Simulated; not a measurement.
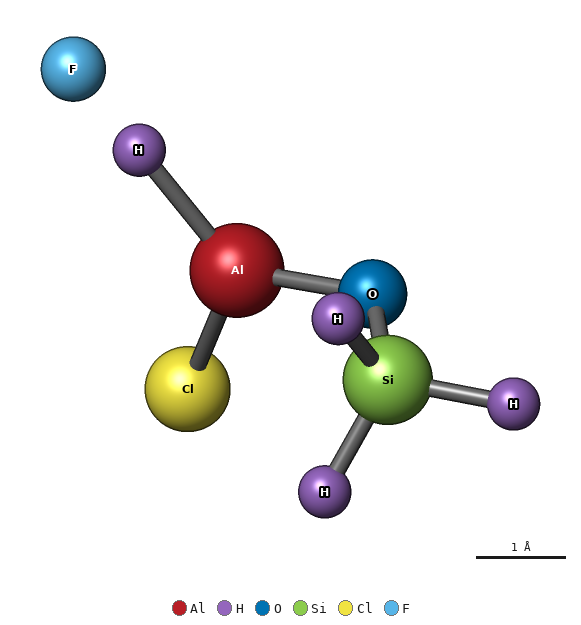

The structure as given in the input (ball-and-stick view, seen at a tilt). Sticks mark near contacts.

**AlSiH4ClOF: geometry relaxation (part 1 of 2)**

- system: AlSiH4ClOF, multiplicity 2
- method: UKS revPBE-D4/6-31G*

The input holds or restrains some coordinates. It belongs to a series of runs on one base structure; here: pulled along the bonds that form and break, towards end B.

What the program printed
```
The last accepted step is kept in [file] (removed where the run ends without a failure and the disk answers)
Engine: dft, aarch64-unknown-linux-gnu
Functional definition: revPBE
  parameter kappa = 1.245
  parameter beta = 0.06672455060314922
  exchange = pbe_x(kappa = kappa, mu = beta*pi^2/3)
  correlation = pbe_c(beta = beta)
1080 factors; their error is unknown
mean field evaluation 1: about -31810.8413 eV, gradient 4.7e1 eV
mean field evaluation 2: about -31707.6800 eV, gradient 1.4e2 eV
mean field evaluation 4: about -31817.5243 eV, gradient 2.2e1 eV
mean field evaluation 8: about -31819.3063 eV, gradient 1.1e-1 eV
mean field evaluation 16: about -31819.2485 eV, gradient 4.2e-4 eV
mean field -31819.24853113 eV, -1169.3358156577 hartree, gradient 1.7e-5 eV, S^2 0.752799; 0 other end points of the search recorded, 0 dependent functions left out
the calculation of the forces begins
reference -31819.24859012 eV, -1169.3358178257 hartree; 33, 32 occupied and 62, 63 virtual orbitals, 1080 factors
relax step   1: F+E_penalty+E_count = -31819.71159348 eV  Δ(F+E_penalty+E_count) = +0.000e0 eV  max|allowed force component| = 2.897e0 eV/Å  E_restraint = 14.88750000 eV  max|allowed force component, restraints' pulls added| = 4.040e1 eV/Å  Δτ_max = 0.0000 Å  (31 SCF iters, accepted)
  distance H 1 - F 8 = 1.2200 Å
  distance Al 0 - H 1 = 1.8100 Å
these checks for a lower state are left out or cut short: starts, cluster_reference, orbital_swaps, neighbouring_geometries, increment
1080 factors; their error is unknown
mean field -31819.91310424 eV, -1169.3602382691 hartree, gradient 8.7e-6 eV, S^2 0.752103; 0 other end points of the search recorded, 0 dependent functions left out
[... from here on the field's lines of each further geometry are left out, up to the last ...]
relax step   2: F+E_penalty+E_count = -31820.41916650 eV  Δ(F+E_penalty+E_count) = -7.076e-1 eV  max|allowed force component| = 2.019e0 eV/Å  E_restraint = 5.12970322 eV  max|allowed force component, restraints' pulls added| = 2.246e1 eV/Å  Δτ_max = 0.1949 Å  (36 SCF iters, accepted)
relax step   3: F+E_penalty+E_count = -31820.15003485 eV  Δ(F+E_penalty+E_count) = +2.691e-1 eV  max|allowed force component| = 5.972e0 eV/Å  E_restraint = 0.68251310 eV  max|allowed force component, restraints' pulls added| = 7.668e0 eV/Å  Δτ_max = 0.1939 Å  (35 SCF iters, accepted)
relax step   4: F+E_penalty+E_count = -31820.41602486 eV  Δ(F+E_penalty+E_count) = -2.660e-1 eV  max|allowed force component| = 1.150e0 eV/Å  E_restraint = 0.02881655 eV  max|allowed force component, restraints' pulls added| = 2.085e0 eV/Å  Δτ_max = 0.1925 Å  (32 SCF iters, accepted)
relax step   5: F+E_penalty+E_count = -31820.53798793 eV  Δ(F+E_penalty+E_count) = -1.220e-1 eV  max|allowed force component| = 3.720e-1 eV/Å  E_restraint = 0.01221597 eV  max|allowed force component, restraints' pulls added| = 8.837e-1 eV/Å  Δτ_max = 0.1909 Å  (31 SCF iters, accepted)
relax step   6: F+E_penalty+E_count = -31820.57047002 eV  Δ(F+E_penalty+E_count) = -3.248e-2 eV  max|allowed force component| = 4.627e-1 eV/Å  E_restraint = 0.02184887 eV  max|allowed force component, restraints' pulls added| = 1.506e0 eV/Å  Δτ_max = 0.1715 Å  (31 SCF iters, accepted)
relax step   7: F+E_penalty+E_count = -31820.65605142 eV  Δ(F+E_penalty+E_count) = -8.558e-2 eV  max|allowed force component| = 3.481e-1 eV/Å  E_restraint = 0.01084728 eV  max|allowed force component, restraints' pulls added| = 7.570e-1 eV/Å  Δτ_max = 0.2000 Å  (33 SCF iters, accepted)
relax step   8: F+E_penalty+E_count = -31820.70238154 eV  Δ(F+E_penalty+E_count) = -4.633e-2 eV  max|allowed force component| = 5.964e-1 eV/Å  E_restraint = 0.00359097 eV  max|allowed force component, restraints' pulls added| = 2.720e-1 eV/Å  Δτ_max = 0.1462 Å  (33 SCF iters, accepted)
relax step   9: F+E_penalty+E_count = -31820.73942316 eV  Δ(F+E_penalty+E_count) = -3.704e-2 eV  max|allowed force component| = 5.870e-1 eV/Å  E_restraint = 0.00426850 eV  max|allowed force component, restraints' pulls added| = 1.866e-1 eV/Å  Δτ_max = 0.1348 Å  (30 SCF iters, accepted)
relax step  10: F+E_penalty+E_count = -31820.78584015 eV  Δ(F+E_penalty+E_count) = -4.642e-2 eV  max|allowed force component| = 1.271e0 eV/Å  E_restraint = 0.05423390 eV  max|allowed force component, restraints' pulls added| = 2.991e0 eV/Å  Δτ_max = 0.1964 Å  (37 SCF iters, rejected (line search))
relax step  11: F+E_penalty+E_count = -31820.77255151 eV  Δ(F+E_penalty+E_count) = -3.313e-2 eV  max|allowed force component| = 2.458e-1 eV/Å  E_restraint = 0.00912154 eV  max|allowed force component, restraints' pulls added| = 4.619e-1 eV/Å  Δτ_max = 0.0958 Å  (31 SCF iters, accepted)
relax step  12: F+E_penalty+E_count = -31820.80489396 eV  Δ(F+E_penalty+E_count) = -3.234e-2 eV  max|allowed force component| = 2.414e-1 eV/Å  E_restraint = 0.01178757 eV  max|allowed force component, restraints' pulls added| = 7.284e-1 eV/Å  Δτ_max = 0.0983 Å  (30 SCF iters, accepted)
relax step  13: F+E_penalty+E_count = -31820.85510872 eV  Δ(F+E_penalty+E_count) = -5.021e-2 eV  max|allowed force component| = 3.339e-1 eV/Å  E_restraint = 0.02073078 eV  max|allowed force component, restraints' pulls added| = 1.439e0 eV/Å  Δτ_max = 0.1462 Å  (30 SCF iters, accepted)
relax step  14: F+E_penalty+E_count = -31820.92512609 eV  Δ(F+E_penalty+E_count) = -7.002e-2 eV  max|allowed force component| = 8.001e-1 eV/Å  E_restraint = 0.03634091 eV  max|allowed force component, restraints' pulls added| = 2.269e0 eV/Å  Δτ_max = 0.1997 Å  (36 SCF iters, accepted)
relax step  15: F+E_penalty+E_count = -31821.01082719 eV  Δ(F+E_penalty+E_count) = -8.570e-2 eV  max|allowed force component| = 4.225e-1 eV/Å  E_restraint = 0.02719473 eV  max|allowed force component, restraints' pulls added| = 1.635e0 eV/Å  Δτ_max = 0.1948 Å  (32 SCF iters, accepted)
relax step  16: F+E_penalty+E_count = -31821.04656156 eV  Δ(F+E_penalty+E_count) = -3.573e-2 eV  max|allowed force component| = 2.916e-1 eV/Å  E_restraint = 0.01867409 eV  max|allowed force component, restraints' pulls added| = 1.180e0 eV/Å  Δτ_max = 0.1134 Å  (30 SCF iters, accepted)
relax step  17: F+E_penalty+E_count = -31821.11387981 eV  Δ(F+E_penalty+E_count) = -6.732e-2 eV  max|allowed force component| = 2.939e-1 eV/Å  E_restraint = 0.02472075 eV  max|allowed force component, restraints' pulls added| = 1.310e0 eV/Å  Δτ_max = 0.1935 Å  (31 SCF iters, accepted)
relax step  18: F+E_penalty+E_count = -31821.13437468 eV  Δ(F+E_penalty+E_count) = -2.049e-2 eV  max|allowed force component| = 1.364e-1 eV/Å  E_restraint = 0.01618131 eV  max|allowed force component, restraints' pulls added| = 6.927e-1 eV/Å  Δτ_max = 0.1491 Å  (30 SCF iters, accepted)
relax step  19: F+E_penalty+E_count = -31821.13055661 eV  Δ(F+E_penalty+E_count) = +3.818e-3 eV  max|allowed force component| = 5.806e-1 eV/Å  E_restraint = 0.00572762 eV  max|allowed force component, restraints' pulls added| = 2.069e-1 eV/Å  Δτ_max = 0.1229 Å  (30 SCF iters, accepted)
the calculation of the forces begins
reference -31820.60209916 eV, -1169.3855583655 hartree; 33, 32 occupied and 62, 63 virtual orbitals, 1080 factors
relax step  20: F+E_penalty+E_count = -31821.13790113 eV  Δ(F+E_penalty+E_count) = -7.345e-3 eV  max|allowed force component| = 4.476e-1 eV/Å  E_restraint = 0.00751895 eV  max|allowed force component, restraints' pulls added| = 1.262e-1 eV/Å  Δτ_max = 0.0813 Å  (30 SCF iters, accepted)
  distance H 1 - F 8 = 0.9420 Å
  distance Al 0 - H 1 = 2.7558 Å
1080 factors; their error is unknown
mean field evaluation 160: about -31812.3856 eV, gradient 4.7e1 eV
```

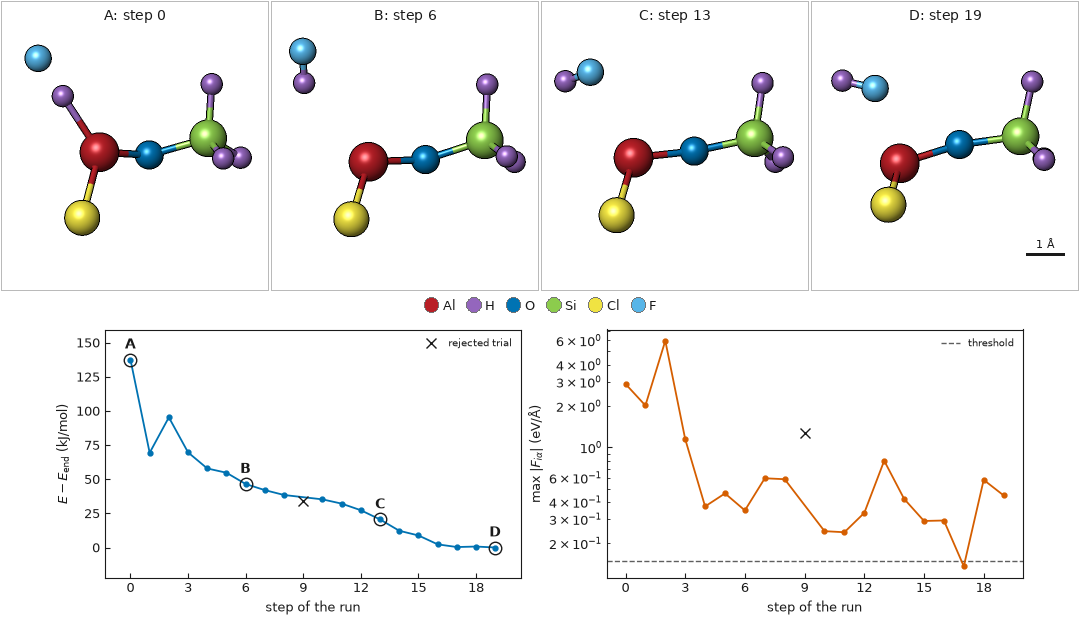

Frames of the restrained relaxation (ball-and-stick view, seen at a tilt) above the curves, on which the letters mark them (the first geometry is step 0 here and step 1 in the log).

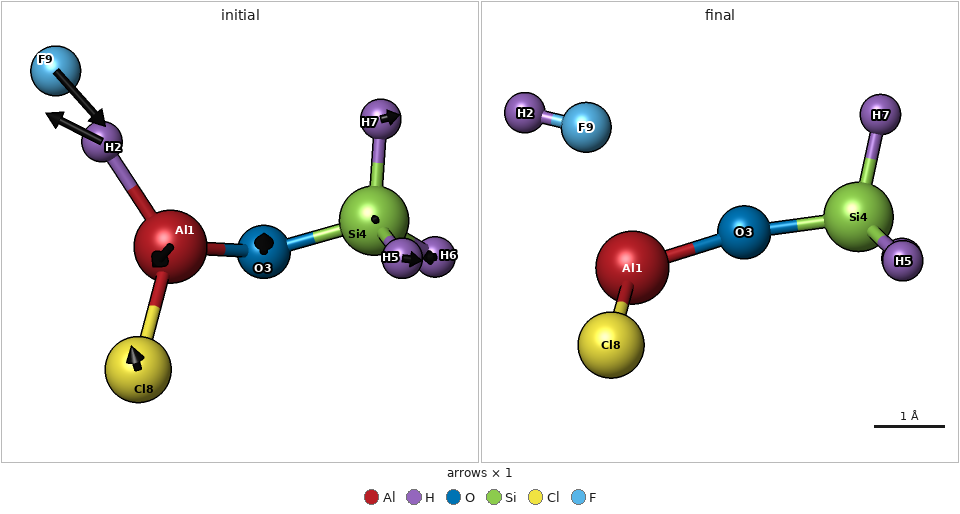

Before (left) and after (right) the restrained relaxation, at one scale (ball-and-stick view, seen at a tilt). The black arrows give the displacements, at true length. The atom that moves furthest after the best rigid fit is F9 (1.09 Å). Largest moves by element: F 1.09 Å, H 0.92 Å, Al 0.58 Å, O 0.46 Å, Cl 0.39 Å, Si 0.10 Å. Distances before and after: Al1–H2 1.810 → 2.756 Å, H2–F9 1.220 → 0.942 Å, Al1–Cl8 2.230 → 2.161 Å, Al1–O3 1.780 → 1.729 Å. New bonds form: H2–F9 (1.22 → 0.94 Å). Among the angles that change: Al1–O3–Si4 125.0° → 163.4°, O3–Si4–H5 109.5° → 111.8°. Over 19 geometry steps the energy falls by 137.6 kJ/mol. Largest force component: 2.9 eV/Å at the start, 0.45 eV/Å at the end. The line search rejected the trial step at point 9 (counted from 0) and went back. (Atoms are counted from 1 in the order of the input.)

```
mean field -31820.60204107 eV, -1169.3855562305 hartree, gradient 7.2e-6 eV, S^2 0.751536; 1 other end points of the search recorded, 0 dependent functions left out
the calculation of the forces begins
reference -31820.60209916 eV, -1169.3855583655 hartree; 33, 32 occupied and 62, 63 virtual orbitals, 1080 factors
Total energy: -31821.13795922 eV, -1169.4052508594 hartree
Atom 0 at     0.015839     0.555505    -0.148155 Å, force     0.113181    -0.130548     0.066110 eV/Å
Atom 1 at    -0.190256     0.459120     2.598271 Å, force    -0.164038     0.447598     0.294941 eV/Å
Atom 2 at     1.402078    -0.355100    -0.637530 Å, force    -0.123660     0.097859     0.045138 eV/Å
Atom 3 at     2.398082    -1.478185    -1.343230 Å, force    -0.001597     0.000532     0.017332 eV/Å
Atom 4 at     1.619060    -2.523156    -2.094050 Å, force     0.005196     0.006913     0.004492 eV/Å
Atom 5 at     3.342973    -0.811583    -2.304083 Å, force    -0.006944    -0.000661    -0.002485 eV/Å
Atom 6 at     3.218067    -2.168346    -0.286949 Å, force    -0.006428    -0.004131    -0.014987 eV/Å
Atom 7 at    -1.935059    -0.172488    -0.727746 Å, force     0.029779     0.016935     0.031964 eV/Å
Atom 8 at     0.025416    -0.207269     1.968373 Å, force     0.154511    -0.434497    -0.442505 eV/Å
Dipole moment:     0.165425     0.316937     0.780933 e Å
```

Trajectory as extended XYZ (Å, eV, eV/Å), 20 frames, from step=1 to step=20
```
9
Properties=species:S:1:pos:R:3:forces:R:3 step=1 energy=-31819.71159
Al    0.0000    0.0000    0.0000   -0.1053   0.1274  -1.6185
H     0.0000    0.0000    1.8100   -0.0452   0.0318   2.8970
O     1.5415    0.0000   -0.8900   -1.3012   0.1536   0.7772
Si    2.3874   -1.3760   -1.3520   -0.0563   0.4805   0.0593
H     1.4599   -2.3514   -1.9176   -0.4755  -0.6173  -0.3055
H     3.3882   -1.0195   -2.3535    0.4717   0.2113  -0.4854
H     3.0504   -1.9546   -0.1870    0.3644  -0.3851   0.5913
Cl   -1.9312    0.0000   -1.1150    1.1347   0.0113   0.7217
F     0.0000    0.0000    3.0300    0.0126  -0.0136  -2.6370
9
Properties=species:S:1:pos:R:3:forces:R:3 step=2 energy=-31820.41917
Al   -0.0156    0.0020   -0.1800   -0.2005   0.1882   0.1912
H    -0.0009    0.0004    2.0049   -0.0311   0.0278   2.0192
O     1.5534    0.0042   -0.8988   -0.4092   0.1780  -0.0017
Si    2.3895   -1.3752   -1.3529    0.1408   0.2686  -0.0249
H     1.4557   -2.3570   -1.9204   -0.3798  -0.4884  -0.2388
H     3.3931   -1.0175   -2.3585    0.4073   0.1404  -0.4216
H     3.0538   -1.9584   -0.1816    0.2781  -0.3050   0.4669
Cl   -1.9332    0.0001   -1.1188    0.1848   0.0045  -0.0582
F     0.0004   -0.0001    3.0311    0.0097  -0.0140  -1.9320
9
Properties=species:S:1:pos:R:3:forces:R:3 step=3 energy=-31820.15003
Al   -0.0330    0.0103   -0.3554   -0.1414   0.2395   1.4083
H     0.0061    0.0003    2.1986    0.0229   0.0349  -5.9328
O     1.5636    0.0086   -0.9174    0.4140   0.1929  -0.5033
Si    2.3968   -1.3747   -1.3560    0.2331   0.0072  -0.0880
H     1.4503   -2.3659   -1.9245   -0.2008  -0.3093  -0.1453
H     3.4036   -1.0157   -2.3684    0.3231   0.0569  -0.3238
H     3.0589   -1.9643   -0.1725    0.1767  -0.1926   0.2856
Cl   -1.9498    0.0005   -1.1415   -0.7920  -0.0069  -0.6725
F    -0.0003   -0.0006    3.0620   -0.0357  -0.0228   5.9717
9
Properties=species:S:1:pos:R:3:forces:R:3 step=4 energy=-31820.41602
Al   -0.0520    0.0410   -0.4373   -0.2290   0.2335   1.1496
H     0.0076    0.0057    2.2979   -0.0261   0.0283   0.2652
O     1.5652    0.0136   -0.9847    0.1242   0.0722  -0.3362
Si    2.4155   -1.3807   -1.3743    0.1449  -0.0988  -0.1443
H     1.4584   -2.3889   -1.9344   -0.0006  -0.1458  -0.0575
H     3.4331   -1.0254   -2.3951    0.1793  -0.0300  -0.1408
H     3.0682   -1.9684   -0.1663    0.0609  -0.0300   0.0797
Cl   -1.9996    0.0046   -1.2355   -0.2645  -0.0169  -0.4491
F    -0.0002   -0.0030    3.2545    0.0109  -0.0124  -0.3664
```

The revPBE-D4/6-31G* relaxation behind this (9 atoms in its input) took 42 s on 4 threads of Arm Neoverse V1, with a peak memory of 0.22 GiB. The command was `dft run input.yaml --threads 4 --pin off --max-ram 5120MiB --backend cpu --events-out ev --progress --plain --runs-dir out`. The host was shared with other jobs. The program was a development build.
